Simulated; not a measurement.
# Molecular dynamics of random rutile alloy of IrO2 and SiO2 (96 atoms)

How do the atoms of random rutile alloy of IrO2 and SiO2 (96 atoms) move, and what local order do they keep?

Main program and level: unnamed code; Kohn-Sham DFT, PBE, PAW (set soft_2), plane waves.

## 1. The structure

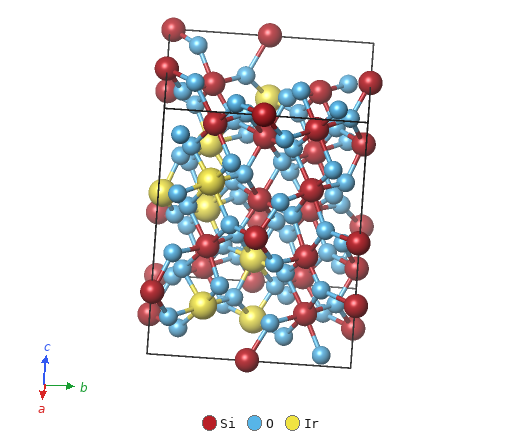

The starting structure, seen slightly off an axis (silicon red, oxygen blue, iridium yellow). Bonds to atoms that aren't drawn are left out. Some periodic images of atoms are drawn too.

The cell holds 96 atoms: 24 Si, 64 O and 8 Ir. Cell: a = 8.518 Å, b = 8.518 Å, c = 11.149 Å, α = 90.0°, β = 90.0°, γ = 90.0°. It derives from IrO2 (rutile) and SiO2, repeated 2×2×4. Rutile IrO2, 2 x 2 x 4 conventional cells, 24 of 32 Ir sites given to Si at random (x = 0.750), lattice by Vegard's rule (cell 4.259, 4.259, 2.787, 90, 90, 90); every coordinate displaced by a Gaussian of 0.07 Å.

Limits known from the start: The host structure and its lattice constant were typed by rule, without a check against the phase diagram. The main run has no spin polarisation, so moments on Ir can't form in it, and no Hubbard term. No spin–orbit coupling is included, so levels derived from the heavy atoms are approximate.

## 2. Dynamics started at 600 K

A Nosé–Hoover thermostat steers the temperature while disturbing the dynamics little. The time step is 1.0 fs.

Contents of input.yaml:

```yaml
crystal:
  lattice:
    - [8.5176, 0.0, 0.0]
    - [0.0, 8.5176, 0.0]
    - [0.0, 0.0, 11.1492]
  atoms:
    - { symbol: Si, position: [0.01735, 0.01741, 0.00303] }
    - { symbol: Si, position: [0.24925, 0.24688, 0.1254] }
    - { symbol: O, position: [0.14596, 0.14433, 0.98808] }
    - { symbol: O, position: [0.33597, 0.35749, 0.00627] }
    - { symbol: O, position: [0.1054, 0.40747, 0.13256] }
    - { symbol: O, position: [0.40607, 0.09797, 0.12991] }
    - { symbol: Si, position: [0.00011, 0.00466, 0.25336] }
    - { symbol: Ir, position: [0.25427, 0.24246, 0.36547] }
    - { symbol: O, position: [0.15071, 0.15139, 0.25665] }
    - { symbol: O, position: [0.33437, 0.3352, 0.24565] }
    - { symbol: O, position: [0.08269, 0.39343, 0.36981] }
    - { symbol: O, position: [0.4077, 0.08777, 0.38155] }
    - { symbol: Si, position: [0.98741, 0.99485, 0.50418] }
    - { symbol: Ir, position: [0.25518, 0.23612, 0.63042] }
    - { symbol: O, position: [0.14007, 0.13939, 0.51175] }
    - { symbol: O, position: [0.34551, 0.36372, 0.51207] }
    - { symbol: O, position: [0.08642, 0.41424, 0.62243] }
    - { symbol: O, position: [0.40042, 0.09556, 0.61836] }
    - { symbol: Si, position: [0.01142, 0.00902, 0.7509] }
    - { symbol: Si, position: [0.25795, 0.23003, 0.87304] }
    - { symbol: O, position: [0.15093, 0.15139, 0.74897] }
    - { symbol: O, position: [0.33722, 0.34667, 0.75534] }
    - { symbol: O, position: [0.10354, 0.38773, 0.866] }
    - { symbol: O, position: [0.40678, 0.0839, 0.88213] }
    - { symbol: Si, position: [0.99538, 0.49057, 0.00099] }
    - { symbol: Si, position: [0.26313, 0.73447, 0.11699] }
    - { symbol: O, position: [0.15825, 0.66162, 0.0037] }
    - { symbol: O, position: [0.3515, 0.84603, 0.00425] }
    - { symbol: O, position: [0.08495, 0.91326, 0.1183] }
    - { symbol: O, position: [0.41061, 0.60277, 0.12128] }
    - { symbol: Si, position: [0.01108, 0.50009, 0.25278] }
    - { symbol: Si, position: [0.24992, 0.74932, 0.38689] }
    - { symbol: O, position: [0.14175, 0.64855, 0.24757] }
    - { symbol: O, position: [0.35198, 0.84696, 0.25216] }
    - { symbol: O, position: [0.0996, 0.89665, 0.36854] }
    - { symbol: O, position: [0.39436, 0.58484, 0.37749] }
    - { symbol: Si, position: [0.98893, 0.49218, 0.49802] }
    - { symbol: Si, position: [0.25588, 0.7529, 0.62331] }
    - { symbol: O, position: [0.15289, 0.63593, 0.50456] }
    - { symbol: O, position: [0.35018, 0.85824, 0.48626] }
    - { symbol: O, position: [0.1072, 0.90709, 0.62837] }
    - { symbol: O, position: [0.41958, 0.59434, 0.62982] }
    - { symbol: Ir, position: [0.00888, 0.50815, 0.74875] }
    - { symbol: Si, position: [0.24832, 0.7551, 0.86718] }
    - { symbol: O, position: [0.14817, 0.65878, 0.74253] }
    - { symbol: O, position: [0.33519, 0.84733, 0.75475] }
    - { symbol: O, position: [0.09867, 0.89099, 0.85934] }
    - { symbol: O, position: [0.41036, 0.59758, 0.8874] }
    - { symbol: Si, position: [0.49779, 0.99852, 0.99925] }
    - { symbol: Ir, position: [0.75193, 0.25739, 0.13092] }
    - { symbol: O, position: [0.65414, 0.14247, 0.00172] }
    - { symbol: O, position: [0.84437, 0.35043, 0.98994] }
    - { symbol: O, position: [0.58873, 0.4051, 0.12066] }
    - { symbol: O, position: [0.9042, 0.09192, 0.12549] }
    - { symbol: Si, position: [0.50666, 0.99517, 0.24549] }
    - { symbol: Si, position: [0.75211, 0.25829, 0.37345] }
    - { symbol: O, position: [0.66683, 0.14277, 0.24726] }
    - { symbol: O, position: [0.8489, 0.33141, 0.24771] }
    - { symbol: O, position: [0.58887, 0.39922, 0.37741] }
    - { symbol: O, position: [0.90043, 0.09083, 0.38374] }
    - { symbol: Ir, position: [0.49741, 0.02031, 0.49424] }
    - { symbol: Ir, position: [0.7506, 0.25329, 0.63514] }
    - { symbol: O, position: [0.64196, 0.14975, 0.49518] }
    - { symbol: O, position: [0.85272, 0.36016, 0.49861] }
    - { symbol: O, position: [0.61216, 0.41194, 0.63074] }
    - { symbol: O, position: [0.88911, 0.09396, 0.62167] }
    - { symbol: Si, position: [0.50797, 0.98654, 0.75131] }
    - { symbol: Si, position: [0.73988, 0.25415, 0.86798] }
    - { symbol: O, position: [0.65675, 0.14581, 0.74379] }
    - { symbol: O, position: [0.84887, 0.34763, 0.74861] }
    - { symbol: O, position: [0.61004, 0.4031, 0.87722] }
    - { symbol: O, position: [0.90698, 0.08845, 0.86814] }
    - { symbol: Ir, position: [0.49415, 0.50624, 0.0061] }
    - { symbol: Si, position: [0.75787, 0.75822, 0.12766] }
    - { symbol: O, position: [0.66251, 0.66253, 0.99994] }
    - { symbol: O, position: [0.85502, 0.85157, 0.99653] }
    - { symbol: O, position: [0.59008, 0.90588, 0.12353] }
    - { symbol: O, position: [0.90072, 0.59064, 0.12689] }
    [... 12 atom lines left out ...]
    - { symbol: Si, position: [0.48862, 0.5027, 0.74686] }
    - { symbol: Si, position: [0.74804, 0.75306, 0.87724] }
    - { symbol: O, position: [0.64933, 0.64487, 0.7606] }
    - { symbol: O, position: [0.84328, 0.84626, 0.74699] }
    - { symbol: O, position: [0.61082, 0.91312, 0.88619] }
    - { symbol: O, position: [0.91513, 0.59937, 0.88195] }
kpoints:
  mp_grid: { grid: [1, 1, 1] }
hamiltonian:
  xc: pbe
scf:
  occupations: { method: gaussian, width: 0.025 }
output:
  forces: true
md:
  timestep: 1.0
  n_steps: 76
  ensemble: nvt_nose_hoover
  temperature: 600
  initial_velocities: maxwell_boltzmann
  seed: 3987
```

Started as:

```sh
$ dft run input.yaml --threads 8 --pin off --max-ram 15872MiB --backend cpu --events-out ev --progress --plain --runs-dir out
```

Numbers of over 12 decimals in the logs are rounded to 6 here.

The log of the run:

```text
Warning: md: disabling space-group detection — thermal motion breaks the input geometry's symmetry, so no spatial operation reduces the k-mesh or symmetrises the density; time reversal is kept, so that k and −k are solved as one point where they differ and the mesh holds both, and exact exchange and, on two spinor components, a DFT+U term hold to it where the run has them: [...]
Engine: dft, x86_64-unknown-linux-gnu
Pseudopotentials: kind: paw
Pseudopotential: Si, paw, valence charge 4, recommended cutoff 420 eV (normal), Si.paw
Pseudopotential: O, paw, valence charge 6, recommended cutoff 420 eV (normal), O.paw
Pseudopotential: Ir, paw, valence charge 17, recommended cutoff 420 eV (normal), Ir.paw
[... 5 lines on functional and potentials left out ...]
Crystal: 96 atoms, lattice volume = 808.869 Å³
Basis set: ecut = 420 eV, 15837 PW (Γ), exchange–correlation on 120×120×150 points (8 copies of the dense FFT grid, shifted against one another)
Bands: 404, of which v1, the nominal top of the filled ones, is band 308 counted from 1 (307 counted from 0)
Symmetry: 1 space group operations
k-points: 1
[... 7 lines on functional and potentials left out ...]
Initial density: superposition of atomic densities (neutral atoms: chi_scale 0, normalization atom), corrected by the library's trained network
Initial wavefunctions: pseudopotential atomic-orbital guess
Functional: x = pbe(κ = 0.804, μ = 0.219515), c = pbe(β = 0.066725)
SCF iter   1: F=—  HF=-147057.940213 eV  |F-HF|=—  |Δ(HF+E_count)|=         —  Δρ=1.80e-2  dr2=4.97e0  ethr=1.77e-3  ⟨swp⟩=6.0  Hψ=1730  notcnv=0  defer=33
preconditioner: auto → Resta (q_TF=auto, 2.607 Å⁻¹)  ε∞=4.5  [insulator: Δε(μ)=0.227 eV  Ē_g=16.405 eV  σ=0.025 eV  W_gap=1.00  n_scr=244 (ndim 8)  ℏωp=30.7 eV  f_vac=0.000  D(μ)=0.00/eV (n_scr^D=0)  ε∞_Penn≈4.5]
SCF iter   2: F=—  HF=-147057.500251 eV  |F-HF|=—  |Δ(HF+E_count)|=   4.40e-1  Δρ=6.51e-3  dr2=6.39e-1  ethr=8.07e-4  ⟨swp⟩=2.0  Hψ=469  notcnv=0  defer=61
SCF iter   3: F=—  HF=-147057.420968 eV  |F-HF|=—  |Δ(HF+E_count)|=   7.93e-2  Δρ=3.36e-3  dr2=1.50e-1  ethr=1.04e-4  ⟨swp⟩=2.0  Hψ=339  notcnv=0  defer=91
SCF iter   4: F=—  HF=-147057.407733 eV  |F-HF|=—  |Δ(HF+E_count)|=   1.32e-2  Δρ=2.45e-3  dr2=7.70e-2  ethr=2.43e-5  ⟨swp⟩=2.0  Hψ=339  notcnv=0  defer=91
SCF iter   5: F=—  HF=-147057.401893 eV  |F-HF|=—  |Δ(HF+E_count)|=   5.84e-3  Δρ=5.94e-4  dr2=5.70e-3  ethr=1.25e-5  ⟨swp⟩=1.0  Hψ=313  notcnv=0  defer=91
SCF iter   6: F=—  HF=-147057.401362 eV  |F-HF|=—  |Δ(HF+E_count)|=   5.30e-4  Δρ=2.25e-4  dr2=6.46e-4  ethr=9.26e-7  ⟨swp⟩=3.0  Hψ=514  notcnv=0  defer=91
SCF iter   7: F=—  HF=-147057.401287 eV  |F-HF|=—  |Δ(HF+E_count)|=   7.54e-5  Δρ=1.16e-4  dr2=2.79e-4  ethr=1.05e-7  ⟨swp⟩=1.0  Hψ=313  notcnv=0  defer=91
SCF iter   8: F=—  HF=-147057.401271 eV  |F-HF|=—  |Δ(HF+E_count)|=   1.60e-5  Δρ=3.29e-5  dr2=1.97e-5  ethr=4.52e-8  ⟨swp⟩=1.0  Hψ=313  notcnv=0  defer=91
SCF iter   9: F=—  HF=-147057.400135 eV  |F-HF|=—  |Δ(HF+E_count)|=   1.14e-3  Δρ=2.30e-5  dr2=2.65e-6  ethr=3.20e-9  ⟨swp⟩=2.0  Hψ=578  notcnv=0  defer=91
SCF iter  10: F=—  HF=-147057.400135 eV  |F-HF|=—  |Δ(HF+E_count)|=   2.96e-7  Δρ=5.90e-6  dr2=7.51e-7  ethr=4.30e-10  ⟨swp⟩=2.0  Hψ=608  notcnv=0  defer=91
SCF iter  11: F=-147057.400135 eV  HF=-147057.400135 eV  |F-HF|=7.01e-8  |Δ(HF+E_count)|=   2.91e-8  Δρ=1.97e-6  dr2=7.80e-8  ethr=1.56e-11  ⟨swp⟩=3.0  Hψ=1222  notcnv=0
SCF 1 converged in 11 iterations: F = -147057.400135 eV  dr2 = 7.80e-8
  greatest PAW one-centre occupation: 1.003 electrons in one spin orbital (limit 2), on the Ir atom at site 60 (counted from 0), in its partial waves of l = 1
md step     0: t =     0.00 fs  T =   600.0 K  F+E_penalty+E_count = -147057.40013510 eV  E_kin = 7.367820 eV  conserved = -147050.03231516 eV  (11 SCF iters)
[...]
md step     1: t =     1.00 fs  T =   667.7 K  F+E_penalty+E_count = -147058.24111572 eV  E_kin = 8.199322 eV  conserved = -147050.04177072 eV  (10 SCF iters)
[...]
md step     2: t =     2.00 fs  T =   870.1 K  F+E_penalty+E_count = -147060.75527401 eV  E_kin = 10.685113 eV  conserved = -147050.06982787 eV  (9 SCF iters)
md step     3: t =     3.00 fs  T =  1171.9 K  F+E_penalty+E_count = -147064.49981602 eV  E_kin = 14.390255 eV  conserved = -147050.10759306 eV  (9 SCF iters)
md step     4: t =     4.00 fs  T =  1524.3 K  F+E_penalty+E_count = -147068.87002450 eV  E_kin = 18.717620 eV  conserved = -147050.14503621 eV  (10 SCF iters)
md step     5: t =     5.00 fs  T =  1877.6 K  F+E_penalty+E_count = -147073.25215892 eV  E_kin = 23.056677 eV  conserved = -147050.17483133 eV  (6 SCF iters)
md step     6: t =     6.00 fs  T =  2190.5 K  F+E_penalty+E_count = -147077.13985062 eV  E_kin = 26.899038 eV  conserved = -147050.19367987 eV  (5 SCF iters)
md step     7: t =     7.00 fs  T =  2434.8 K  F+E_penalty+E_count = -147080.19176532 eV  E_kin = 29.898012 eV  conserved = -147050.20156400 eV  (5 SCF iters)
md step     8: t =     8.00 fs  T =  2596.0 K  F+E_penalty+E_count = -147082.23850948 eV  E_kin = 31.878194 eV  conserved = -147050.20038474 eV  (5 SCF iters)
md step     9: t =     9.00 fs  T =  2672.1 K  F+E_penalty+E_count = -147083.25787253 eV  E_kin = 32.812817 eV  conserved = -147050.19285572 eV  (6 SCF iters)
md step    10: t =    10.00 fs  T =  2669.9 K  F+E_penalty+E_count = -147083.33571415 eV  E_kin = 32.785870 eV  conserved = -147050.18165135 eV  (11 SCF iters)
md step    11: t =    11.00 fs  T =  2602.0 K  F+E_penalty+E_count = -147082.62547450 eV  E_kin = 31.951874 eV  conserved = -147050.16890713 eV  (6 SCF iters)
md step    12: t =    12.00 fs  T =  2483.9 K  F+E_penalty+E_count = -147081.31418129 eV  E_kin = 30.501316 eV  conserved = -147050.15609870 eV  (6 SCF iters)
md step    13: t =    13.00 fs  T =  2331.9 K  F+E_penalty+E_count = -147079.59754879 eV  E_kin = 28.634733 eV  conserved = -147050.14416106 eV  (5 SCF iters)
md step    14: t =    14.00 fs  T =  2161.7 K  F+E_penalty+E_count = -147077.66318539 eV  E_kin = 26.544869 eV  conserved = -147050.13366357 eV  (5 SCF iters)
md step    15: t =    15.00 fs  T =  1987.4 K  F+E_penalty+E_count = -147075.67962835 eV  E_kin = 24.404827 eV  conserved = -147050.12496864 eV  (5 SCF iters)
md step    16: t =    16.00 fs  T =  1820.9 K  F+E_penalty+E_count = -147073.78899303 eV  E_kin = 22.360158 eV  conserved = -147050.11833859 eV  (5 SCF iters)
md step    17: t =    17.00 fs  T =  1671.3 K  F+E_penalty+E_count = -147072.10183799 eV  E_kin = 20.523527 eV  conserved = -147050.11393934 eV  (5 SCF iters)
md step    18: t =    18.00 fs  T =  1545.0 K  F+E_penalty+E_count = -147070.69409835 eV  E_kin = 18.971778 eV  conserved = -147050.11177329 eV  (4 SCF iters)
md step    19: t =    19.00 fs  T =  1445.2 K  F+E_penalty+E_count = -147069.60702430 eV  E_kin = 17.746225 eV  conserved = -147050.11157042 eV  (5 SCF iters)
md step    20: t =    20.00 fs  T =  1372.8 K  F+E_penalty+E_count = -147068.85136599 eV  E_kin = 16.857222 eV  conserved = -147050.11274049 eV  (10 SCF iters)
md step    21: t =    21.00 fs  T =  1326.9 K  F+E_penalty+E_count = -147068.41629953 eV  E_kin = 16.293336 eV  conserved = -147050.11445846 eV  (6 SCF iters)
md step    22: t =    22.00 fs  T =  1305.7 K  F+E_penalty+E_count = -147068.28153983 eV  E_kin = 16.033406 eV  conserved = -147050.11597838 eV  (5 SCF iters)
md step    23: t =    23.00 fs  T =  1307.6 K  F+E_penalty+E_count = -147068.42774214 eV  E_kin = 16.056582 eV  conserved = -147050.11713444 eV  (4 SCF iters)
[...]
md step    69: t =    69.00 fs  T =  1302.4 K  F+E_penalty+E_count = -147074.52494944 eV  E_kin = 15.992664 eV  conserved = -147050.13805833 eV  (5 SCF iters)
md step    70: t =    70.00 fs  T =  1280.8 K  F+E_penalty+E_count = -147074.37791153 eV  E_kin = 15.727723 eV  conserved = -147050.13748890 eV  (11 SCF iters)
md step    71: t =    71.00 fs  T =  1268.7 K  F+E_penalty+E_count = -147074.34540250 eV  E_kin = 15.579304 eV  conserved = -147050.13681586 eV  (5 SCF iters)
md step    72: t =    72.00 fs  T =  1267.1 K  F+E_penalty+E_count = -147074.44124230 eV  E_kin = 15.559952 eV  conserved = -147050.13642226 eV  (4 SCF iters)
md step    73: t =    73.00 fs  T =  1276.6 K  F+E_penalty+E_count = -147074.67376019 eV  E_kin = 15.676430 eV  conserved = -147050.13685660 eV  (5 SCF iters)
md step    74: t =    74.00 fs  T =  1296.6 K  F+E_penalty+E_count = -147075.03787806 eV  E_kin = 15.922196 eV  conserved = -147050.13851637 eV  (5 SCF iters)
md step    75: t =    75.00 fs  T =  1325.1 K  F+E_penalty+E_count = -147075.50964022 eV  E_kin = 16.272326 eV  conserved = -147050.14136929 eV  (4 SCF iters)
[...]
md step    76: t =    76.00 fs  T =  1358.7 K  F+E_penalty+E_count = -147076.04711629 eV  E_kin = 16.684588 eV  conserved = -147050.14491852 eV  (11 SCF iters)
SCF converged after 11 iterations
Free energy (F): -147076.047116 eV
Harris-Foulkes:  -147076.047116 eV  (|F-HF|=3.92e-8)
Internal energy: -147076.029593 eV  (E = F + TS)
E sigma→0 (E₀):  -147076.038355 eV
Entropy (-TS):   -0.017523 eV (-0.183 meV/atom)
Fermi energy:    12.684505 eV
--- Per-component energies (eV) ---
  E_band       = -1009.921315
  E_kinetic    = 17587.719179
  E_local      = -36168.646498  (includes V_loc(G=0)·N_el)
  E_nonlocal   = 4212.271804
  E_hartree    = 13633.575367
  E_xc         = -8256.259817
  E_vxc        = -9648.039847  (∫ρ·V_xc dr)
  E_paw        = -96262.435581  (= ΣΔE_a)
  E_vpaw       = -4260.539552  (= ΣTr[D̂ρ^β])
  E_aug_tail   = 0.162186  (compensation charges beyond the density's cutoff)
  E_ewald      = -41822.416234
  E_smearing   = -0.017523  (= −TS)
  E_closure    = 0.000000  (closes the sum)
  Σ components = -147076.047116   (vs F -147076.047116, Δ=0.00e0)
--- Forces (eV/Å), atoms counted from 1 ---
  atom   1  Si    -4.36621776     1.32204405     2.90465733
  atom   2  Si    -0.06822748    -0.99629188    -0.23147750
  atom   3  O      4.07024848     3.64511983    -2.20190087
  atom   4  O     -4.51437439    -4.30483962     0.43547382
  atom   5  O     -0.00538563    -0.75347658     0.70375104
  atom   6  O     -1.26260330     1.20657901    -1.89398964
  atom   7  Si     0.54048537     4.23009884    -2.32357489
  atom   8  Ir     1.17663888    -0.85917976    -2.82402697
  atom   9  O      1.47619657    -0.31978506     2.67219990
  atom  10  O      0.64857130     0.45562954    -0.58246261
  atom  11  O     -1.63917210     4.08392373     0.20790301
  atom  12  O     -1.80306336     1.97172066     5.34876757
  atom  13  Si     1.09359606     0.55312200    -0.71730662
  atom  14  Ir    -1.76869663     2.22854442    -4.10834032
[...]
atom  95  O     -1.69082193     0.06354311     0.78234435
  atom  96  O      1.30402623    -0.71636135    -1.04411553
  max |Σ_I F_I| component: 7.72e-6 eV/Å
--- MD trajectory: 76 steps, t = 0.0 → 76.0 fs ---
  final state: T = 1358.7 K   F+E_penalty+E_count = -147076.04711629 eV   E_kin = 16.684588 eV
  conserved energy: peak-to-peak 1.692e-1 eV (1.763e-3 eV/atom) over 76.0 fs
```

Run time: 5.4 min. Hardware: 8 threads of Intel Xeon Platinum 8259CL at 2.50GHz (Skylake/Cascade Lake), shared host; peak memory 1.5 GiB.

The program notes that it switched symmetry off.

Rows from the run:

```
time (fs)  T (K)  potential (meV/atom)  conserved (meV/atom)
      0.0    600                   0.0                  0.00
      5.0   1878                -165.1                 -1.48
     10.0   2670                -270.2                 -1.56
     15.0   1987                -190.4                 -0.97
     20.0   1373                -119.3                 -0.84
     25.0   1374                -125.9                 -0.93
     30.0   1691                -173.7                 -1.15
     35.0   1832                -199.4                 -1.13
     41.0   1733                -195.9                 -1.18
     46.0   1492                -171.6                 -1.05
     51.0   1504                -179.0                 -1.07
     56.0   1693                -209.8                 -1.23
     61.0   1650                -211.9                 -1.22
     66.0   1414                -188.7                 -1.12
     71.0   1269                -176.5                 -1.09
     76.0   1359                -194.2                 -1.17
```

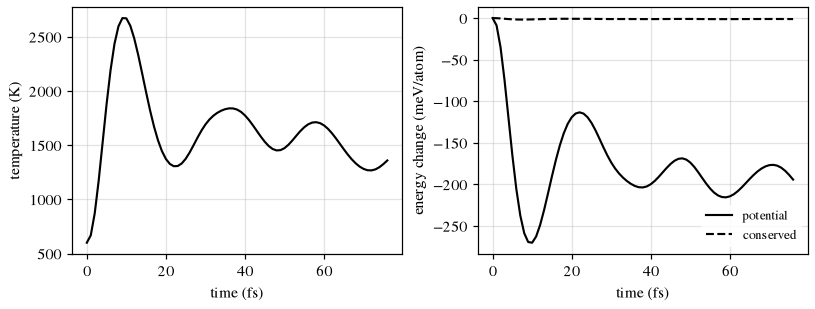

Temperature and energies against time.

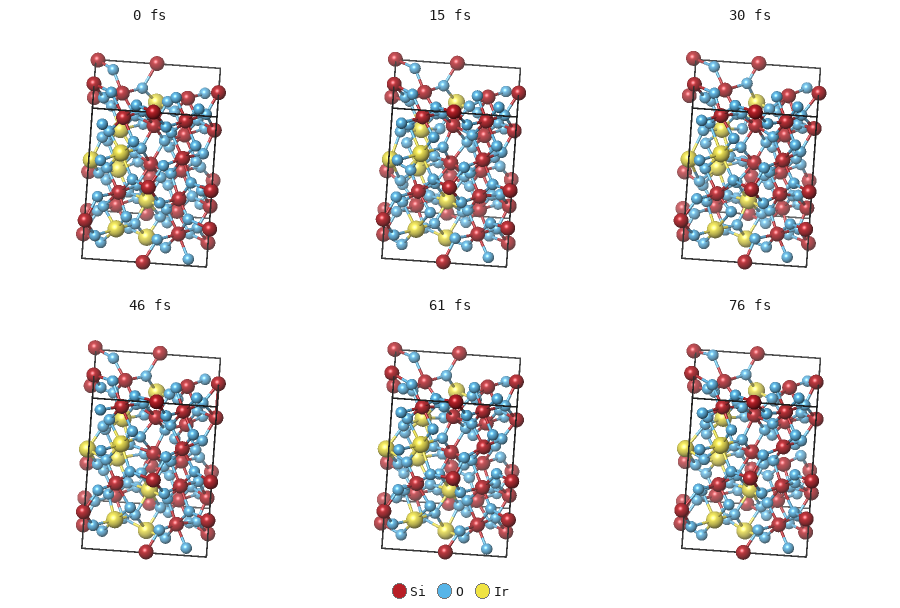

6 frames of the run. Bonds to atoms that aren't drawn are left out.

Mean square displacement from the first frame to the last: Si 0.033 Å², O 0.074 Å², Ir 0.055 Å².

The mean square displacement by time lag:

```
time lag (fs)  Ir (Å²)   O (Å²)  Si (Å²)
          1.0   1.9e-5   2.8e-4   1.1e-4
          2.0   7.8e-5  0.00111   4.6e-4
          5.0   4.9e-4  0.00681  0.00286
          7.0   9.6e-4   0.0130  0.00551
         10.0  0.00194   0.0248   0.0108
         11.0  0.00234   0.0291   0.0129
         13.0  0.00322   0.0379   0.0173
         16.0  0.00476   0.0506   0.0242
         17.0  0.00533   0.0544   0.0266
         21.0  0.00781   0.0662   0.0353
         22.0  0.00849   0.0683   0.0372
         25.0   0.0106   0.0720   0.0422
         27.0   0.0122   0.0725   0.0447
         28.0   0.0129   0.0724   0.0456
         31.0   0.0154   0.0703   0.0476
         33.0   0.0172   0.0680   0.0481
         36.0   0.0200   0.0642   0.0477
         38.0   0.0220   0.0617   0.0469
```

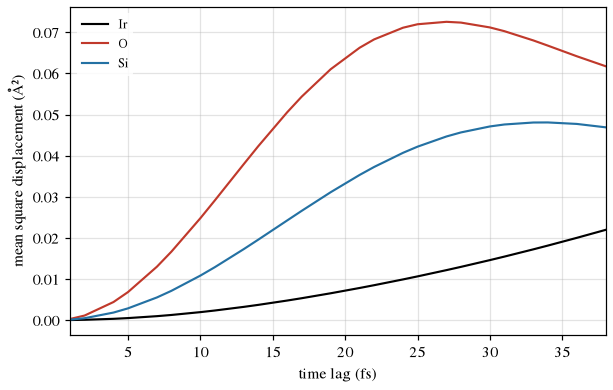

Mean square displacement against time lag.

Over the second half of 76 fs the temperature averages 1529 K, falling from about 1673 to 1301 K (means over the first and last quarter of that half). The conserved energy stays within 1.8 meV/atom, peak to peak. From first frame to last O has the largest mean square displacement, 0.074 Å² at the end; the farthest move is 0.59 Å. The mean temperature of 1529 K lies well off the 600 K of the input, so the thermostat hasn't yet brought the run to equilibrium. The count of bonds goes from 192 in the first frame to 191 in the last, by one set of cutoffs: 1 pairs passed out of them and 0 came within. The run spans 0.08 ps, too short for its means to be equilibrium values.

(Part 1 of 2 ends here.)

[Logs are printed without paths, hosts, clocks, repeated set-up lines and the standing remarks that a program may print on its own settings, such as how far it seeks lower states.]

[Hosts, paths, dates, database ids (printed as entryN), source tags and the programs' standing remarks are cut or masked in the printed files.]
